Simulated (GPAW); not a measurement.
# Fe3 MgO2 Fe3 001: parallel and opposed starts

Does Fe3 MgO2 Fe3 001 prefer parallel or opposed moments, or none?

Calculated with GPAW 26.7.0; PBE; plane waves with GPAW's PAW setups, scalar-relativistic.

## (1) Set-up

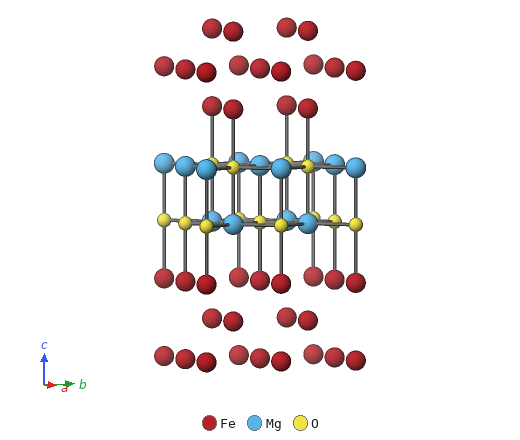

The cell as given, from the side, with the c axis up (iron red, magnesium blue, oxygen yellow). 2×2×1 cells are drawn. Some periodic images of atoms are drawn too.

The cell holds 10 atoms: 6 Fe, 2 Mg and 2 O. Cell: a = 2.866 Å, b = 2.866 Å, c = 24.152 Å, α = 90.0°, β = 90.0°, γ = 90.0°. metal(001) layers on top of O at 2.15 A, MgO layers 2.106 A apart, unrelaxed, 12 A of vacuum. Vacuum lies along c.

Structure file:

```cif
data_structure
_symmetry_space_group_name_H-M 'P 1'
_symmetry_Int_Tables_number 1
_cell_length_a 2.8660
_cell_length_b 2.8660
_cell_length_c 24.1523
_cell_angle_alpha 90.000
_cell_angle_beta 90.000
_cell_angle_gamma 90.000
_cell_volume 198.39
loop_
_atom_site_label
_atom_site_type_symbol
_atom_site_fract_x
_atom_site_fract_y
_atom_site_fract_z
_atom_site_occupancy
Fe1 Fe 0.00000 0.00000 0.24842 1
Fe2 Fe 0.50000 0.50000 0.30790 1
Fe3 Fe 0.00000 0.00000 0.36738 1
Mg4 Mg 0.50000 0.50000 0.45640 1
O5 O 0.00000 0.00000 0.45640 1
Mg6 Mg 0.00000 0.00000 0.54360 1
O7 O 0.50000 0.50000 0.54360 1
Fe8 Fe 0.50000 0.50000 0.63262 1
Fe9 Fe 0.00000 0.00000 0.69210 1
Fe10 Fe 0.50000 0.50000 0.75158 1
```

## (2) Start 1: ferro ++++++

Parallel moments need no larger cell; this start tests for a ferromagnetic state only.

order1.py

```python
import json
import numpy as np
from ase import Atoms
from ase.parallel import paropen, parprint
from gpaw import GPAW

atoms = Atoms(['Fe', 'Fe', 'Fe', 'Mg', 'O', 'Mg', 'O', 'Fe', 'Fe', 'Fe'],
    cell=[[2.866, 0.0, 0.0],
         [0.0, 2.866, 0.0],
         [0.0, 0.0, 24.152318]],
    scaled_positions=[[0.0, 0.0, 0.248423],
         [0.5, 0.5, 0.307903],
         [0.0, 0.0, 0.367383],
         [0.5, 0.5, 0.456402],
         [0.0, 0.0, 0.456402],
         [0.0, 0.0, 0.543598],
         [0.5, 0.5, 0.543598],
         [0.5, 0.5, 0.632617],
         [0.0, 0.0, 0.692097],
         [0.5, 0.5, 0.751577]],
    pbc=True,
    magmoms=[2.6, 2.6, 2.6, 0.0, 0.0, 0.0, 0.0, 2.6, 2.6, 2.6])
atoms.calc = GPAW(mode={'name': 'pw', 'ecut': 600},
    xc='PBE',
    kpts={'size': (16, 16, 1), 'gamma': True},
    occupations={'name': 'fermi-dirac', 'width': 0.05},
    convergence={'density': 1e-05, 'energy': 1e-05},
    maxiter=200,
    mixer={'name': 'pulay', 'beta': 0.03, 'nmaxold': 8, 'weight': 100},
    symmetry={'tolerance': 1e-4},
    txt='order1.txt')
e = atoms.get_potential_energy(force_consistent=True)
res = {'free_energy': e, 'energy_sigma0': atoms.get_potential_energy(), 'fermi_energy': atoms.calc.get_fermi_level()}
res['moments'] = atoms.get_magnetic_moments().tolist()
res['total'] = atoms.get_magnetic_moment()
parprint('site moments (muB):', np.round(res['moments'], 3))
parprint(f"total moment: {res['total']:.3f} muB")
parprint(f'free energy: {e:.6f} eV')
atoms.calc.write('order1.gpw')
with paropen('results.json', 'w') as f:
    json.dump(res, f)
```

Started as:

```bash
OMP_NUM_THREADS=1 mpirun -n 4 gpaw python order1.py > order1.log
```

The program printed:

```text
site moments (muB): [ 2.947  2.43   2.804 -0.005  0.027 -0.005  0.027  2.804  2.43   2.947]
total moment: 16.813 muB
free energy: -73.385417 eV

--- order1.txt ---
Input parameters:
  mode=PW(ecut=600),
  convergence={'density': 1e-05, 'energy': 1e-05},
  kpts=MonkhorstPack(size=(16, 16, 1), gamma=True),
  maxiter=200,
  mixer=Pulay(name='pulay', nmaxold=8, beta=0.03, weight=100, sigma=0.015, g_ss=None),
  occupations=Occupations(name='fermi-dirac', width=0.05),
  symmetry=Symmetry(tolerance=0.0001),
  xc=XC(name='PBE')

Diagonalizing LCAO Hamiltonian
Converting LCAO to pw mode
   .------.
  /|      |
 * |      |
 | |      |
 | |      |
 | |      |
 | |      |
 | |      |
 | |  Fe  |
 | |      |
 | |      |
 Fe|      |
 | |  Fe  |
 | |      |
 | |      |
 | |  O   |
 Mg|      |
 | |  Mg  |
 O |      |
 | |      |
 | |      |
 Fe|      |
 | |  Fe  |
 | |      |
 | |      |
 Fe|      |
 | |      |
 | |      |
 | |      |
 | |      |
 | .------.
 |/      /
 *------*

Atoms  # Å, Bohr magnetons
|   | symbol |        x |        y |         z |    initial magnetic moments |
|---|--------|----------|----------|-----------|-----------------------------|
| 0 |     Fe | 0.000000 | 0.000000 |  5.999991 | ( 0.0000,  0.0000,  2.6000) |
| 1 |     Fe | 1.433000 | 1.433000 |  7.436571 | ( 0.0000,  0.0000,  2.6000) |
| 2 |     Fe | 0.000000 | 0.000000 |  8.873151 | ( 0.0000,  0.0000,  2.6000) |
| 3 |     Mg | 1.433000 | 1.433000 | 11.023166 | ( 0.0000,  0.0000,  0.0000) |
| 4 |      O | 0.000000 | 0.000000 | 11.023166 | ( 0.0000,  0.0000,  0.0000) |
| 5 |     Mg | 0.000000 | 0.000000 | 13.129152 | ( 0.0000,  0.0000,  0.0000) |
| 6 |      O | 1.433000 | 1.433000 | 13.129152 | ( 0.0000,  0.0000,  0.0000) |
| 7 |     Fe | 1.433000 | 1.433000 | 15.279167 | ( 0.0000,  0.0000,  2.6000) |
| 8 |     Fe | 0.000000 | 0.000000 | 16.715747 | ( 0.0000,  0.0000,  2.6000) |
| 9 |     Fe | 1.433000 | 1.433000 | 18.152327 | ( 0.0000,  0.0000,  2.6000) |

Unit cell  # Å
| periodic |        x |        y |         z |   lengths |    angles |
|----------|----------|----------|-----------|-----------|-----------|
|      yes | 2.866000 | 0.000000 |  0.000000 |  2.866000 | 90.000000 |
|      yes | 0.000000 | 2.866000 |  0.000000 |  2.866000 | 90.000000 |
|      yes | 0.000000 | 0.000000 | 24.152318 | 24.152318 | 90.000000 |

Number of symmetries: 8

BZ-sampling:
  Number of BZ points: 256
  Number of IBZ points: 45

  Monkhorst-Pack size: [16, 16, 1]
  Monkhorst-Pack shift: [0.03125, 0.03125, 0.0]

K-points  # in reciprocal-cell coordinates
|     |                                coordinates |     weight |
|-----|--------------------------------------------|------------|
|   0 | (  0.00000000,   0.00000000,   0.00000000) | 0.00390625 |
|   1 | (  0.06250000,   0.00000000,   0.00000000) | 0.01562500 |
|   2 | (  0.06250000,   0.06250000,   0.00000000) | 0.01562500 |
|   3 | (  0.12500000,   0.00000000,   0.00000000) | 0.01562500 |
|   4 | (  0.12500000,   0.06250000,   0.00000000) | 0.03125000 |
|   5 | (  0.12500000,   0.12500000,   0.00000000) | 0.01562500 |
|   6 | (  0.18750000,   0.00000000,   0.00000000) | 0.01562500 |
|   7 | (  0.18750000,   0.06250000,   0.00000000) | 0.03125000 |
|   8 | (  0.18750000,   0.12500000,   0.00000000) | 0.03125000 |
|   9 | (  0.18750000,   0.18750000,   0.00000000) | 0.01562500 |
| ... |                                            |            |
|  44 | (  0.50000000,   0.50000000,   0.00000000) | 0.00390625 |

Plane wave coefficients: 6676
Cutoff: 600.0 eV

Spin-components: 2 (collinear spins)
Bands:           62
Projectors:      56
Spin-degeneracy: 1
Datatype:        complex128

Parallelization:
  kpt:    4
  domain: 1
  band:   1

Density:
  Valence electrons: 80.0
  Components: 2
  Grid points: [ 18  18 140]
  Charge: 0.0  # |e|

Potential:
  Grid points: [ 18  18 140]

species:
  Fe:
    name:    Iron
    Z:       26.0
    valence: 8
    core:    18
    charge:  0.0  # [|e|]
    compensation charges:
      type: gauss
      rc: 0.33  # [Å]
      lmax: 2
    cutoffs:
      filter: 2.06  # [Å]
      core: 2.67  # [Å]
    projectors
    | kind |    occ | energy [eV] | rcut [Å] |
    |------|--------|-------------|----------|
    |   4s |  2.000 |      -5.291 |    1.164 |
    |   4p |  0.000 |      -1.326 |    1.058 |
    |   3d |  6.000 |      -7.505 |    1.058 |
    |    s |        |      21.920 |    1.164 |
    |    p |        |      25.885 |    1.058 |
    |    d |        |      19.706 |    1.058 |

    Using partial waves for Fe as LCAO basis

  Mg:
    name:    Magnesium
    Z:       12.0
    valence: 10
    core:    2
    charge:  0.0  # [|e|]
    compensation charges:
      type: gauss
      rc: 0.33  # [Å]
      lmax: 2
    cutoffs:
      filter: 1.86  # [Å]
      core: 0.54  # [Å]
    projectors
    | kind |    occ | energy [eV] | rcut [Å] |
    |------|--------|-------------|----------|
    |   2s |  2.000 |     -79.840 |    1.090 |
    |   3s |  2.000 |      -4.705 |    1.090 |
    |   2p |  6.000 |     -46.613 |    1.085 |
    |   3p |  0.000 |      -1.330 |    1.085 |
    |    d |        |       0.000 |    1.037 |

    Using partial waves for Mg as LCAO basis

  O:
    name:    Oxygen
    Z:       8.0
    valence: 6
    core:    2
    charge:  0.0  # [|e|]
    compensation charges:
      type: gauss
      rc: 0.21  # [Å]
      lmax: 2
    cutoffs:
      filter: 1.17  # [Å]
      core: 0.83  # [Å]
    projectors
    | kind |    occ | energy [eV] | rcut [Å] |
    |------|--------|-------------|----------|
    |   2s |  2.000 |     -23.961 |    0.688 |
    |   2p |  4.000 |      -9.029 |    0.598 |
    |    s |        |       3.251 |    0.688 |
    |    p |        |      18.182 |    0.598 |
    |    d |        |       0.000 |    0.619 |

    Using partial waves for O as LCAO basis

Reference energy: -222697.721979  # eV

eigensolver:
  PPCG
  Converge bands: occupied
  niter=2

density mixing:
  Pulay-Mixer
  Linear mixing parameters: 0.03
  Old densities: 8
  Fourier metric: weight=100, sigma=0.015

occupation numbers:
  Fermi-Dirac:
    width: 0.0500  # eV

poisson solver:
  ecut: 4800.0  # eV

xc functional:
  name: PBE with 2 nearest neighbor stencil

convergence criteria:
- Maximum integral of absolute [dens]ity change: 1e-05 electrons / valence electron
- Maximum [total energy] change in last 3 cyles: 1e-05 eV / valence electron
- Maximum integral of absolute [eigenst]ate change: 4e-08 eV^2 / valence electron
maximum number of iterations: 200

SCF iterations
|iter     |      energy | eigst |  dens |  magmom |
|---------|-------------|-------|-------|---------|
|iter:   1|       0s |  -77.479075 | +0.43 |       | +15.6278|
|iter:   2|      21s |  -76.372598 | -1.13 | -0.83 | +15.6507|
|iter:   3|      42s |  -75.809503 | -1.82 | -0.89 | +15.6613|
|iter:   4|      63s |  -74.763929 | -1.72 | -0.95 | +15.6925|
|iter:   5|      85s |  -73.073556 | -0.55 | -0.99 | +15.8304|
|iter:   6|     106s |  -72.980579 | -1.88 | -1.15 | +15.8491|
|iter:   7|     127s |  -72.981780 | -2.76 | -1.24 | +15.8508|
|iter:   8|     148s |  -72.960627 | -2.78 | -1.24 | +15.8697|
|iter:   9|     169s |  -73.080976 | -1.72 | -1.27 | +16.0577|
|iter:  10|     191s |  -73.144894 | -2.50 | -1.42 | +16.1495|
[... 35 iterations left out ...]
|iter:  46|     892s |  -73.349097c| -8.23c| -4.43 | +16.8125|
|iter:  47|     902s |  -73.349098c| -8.05c| -4.49 | +16.8128|
|iter:  48|     911s |  -73.349098c| -8.13c| -4.53 | +16.8130|
|iter:  49|     921s |  -73.349098c| -8.29c| -4.61 | +16.8129|
|iter:  50|     931s |  -73.349098c| -8.55c| -4.63 | +16.8129|
|iter:  51|     940s |  -73.349098c| -8.56c| -4.68 | +16.8128|
|iter:  52|     950s |  -73.349098c| -8.22c| -4.71 | +16.8129|
|iter:  53|     959s |  -73.349098c| -8.46c| -4.91 | +16.8129|
|iter:  54|     969s |  -73.349098c| -8.65c| -4.97 | +16.8129|
|iter:  55|     979s |  -73.349098c| -8.76c| -5.10c| +16.8130|

Converged in 55 steps
Energy contributions relative to reference atoms: (reference = -222697.721979)

Energy contributions:
  Kinetic:          89.665103
  Coulomb:         -73.660230
  Zero:              0.403869
  External:          0.000000
  Xc:              -89.721520
  Entropy:          -0.072639
  Spinorbit:         0.000000
  ----------------------------
  Free energy:     -73.385417
  Extrapolated:    -73.349098

dipole moment: (-33.066267, -33.066267, -0.000708)  # |e|*Ang

Total magnetic moment: (0.000000, 0.000000, 16.812977)

Local magnetic moments
|        x |        y |         z |
|----------|----------|-----------|
| 0.000000 | 0.000000 |  2.946651 |  # Fe   0
| 0.000000 | 0.000000 |  2.430010 |  # Fe   1
| 0.000000 | 0.000000 |  2.803814 |  # Fe   2
| 0.000000 | 0.000000 | -0.004967 |  # Mg   3
| 0.000000 | 0.000000 |  0.026971 |  # O    4
| 0.000000 | 0.000000 | -0.004967 |  # Mg   5
| 0.000000 | 0.000000 |  0.026971 |  # O    6
| 0.000000 | 0.000000 |  2.803814 |  # Fe   7
| 0.000000 | 0.000000 |  2.430011 |  # Fe   8
| 0.000000 | 0.000000 |  2.946651 |  # Fe   9

Fermi level: 3.511
Eigenvalues  # (at kpt = [0.000, 0.000, 0.000])
| band index |      eig [eV] | occ [0-1] |      eig [eV] | occ [0-1] |
|------------|---------------|-----------|---------------|-----------|
|          0 |       -72.306 |     1.000 |       -72.309 |     1.000 |
|        ... |               |           |               |           |
|         32 |         1.232 |     1.000 |         3.797 |     0.003 |
|         33 |         1.232 |     1.000 |         3.804 |     0.003 |
|         34 |         1.270 |     1.000 |         3.944 |     0.000 |
|         35 |         1.270 |     1.000 |         3.944 |     0.000 |
|         36 |         1.478 |     1.000 |         3.956 |     0.000 |
|         37 |         1.488 |     1.000 |         3.956 |     0.000 |
|         38 |         1.616 |     1.000 |         4.423 |     0.000 |
|         39 |         1.617 |     1.000 |         4.424 |     0.000 |
|         40 |         1.741 |     1.000 |         4.652 |     0.000 |
|         41 |         1.741 |     1.000 |         4.652 |     0.000 |
|         42 |         2.487 |     1.000 |         4.715 |     0.000 |
|         43 |         2.579 |     1.000 |         5.190 |     0.000 |
|         44 |         2.579 |     1.000 |         5.190 |     0.000 |
|         45 |         2.589 |     1.000 |         5.199 |     0.000 |
|         46 |         2.589 |     1.000 |         5.199 |     0.000 |
|         47 |         2.750 |     1.000 |         5.547 |     0.000 |
|        ... |               |           |               |           |
|         61 |        14.037 |     0.000 |        14.535 |     0.000 |

No gap
No difference between direct/indirect transitions
```

Elapsed: 17 min, on 4 MPI ranks of Arm Neoverse V1, shared host; peak memory 1.8 GiB.

Spin moment in the augmentation sphere by atom:

| atom | spin moment in the augmentation sphere (μB) |
| --- | --- |
| Fe1 | 2.95 |
| Fe2 | 2.43 |
| Fe3 | 2.80 |
| Mg4 | 0.00 |
| O5 | 0.03 |
| Mg6 | 0.00 |
| O7 | 0.03 |
| Fe8 | 2.80 |
| Fe9 | 2.43 |
| Fe10 | 2.95 |

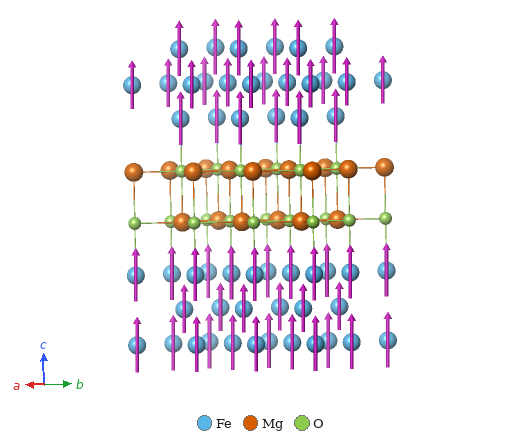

Spin moment in the augmentation sphere as arrows, the longest 2.95 μB. Up and down stand for the sign. Arrows give size and sign along the axis of quantisation, drawn up and down the page. 2×3×1 cells are drawn. Some periodic images of atoms are drawn too.

Numbers from this step:

- magnetization: 16.81 μB
- final state: ferromagnetic

After 55 cycles the largest moment stands at 2.95 μB.

[end of part 1 of 2]

[Logs and program files are shortened in this print: banners, set-up blocks, solver, clock and traceback lines can be left out without a mark of their own.]

[Logs are printed without paths, hosts, clocks, repeated set-up lines and the standing remarks that a program may print on its own settings, such as how far it seeks lower states.]

[Hosts, paths, dates, database ids (printed as entryN), source tags and the programs' standing remarks are cut or masked in the printed files.]

[Where a cell is said to come from a database of computed structures, the database is the Materials Project.]
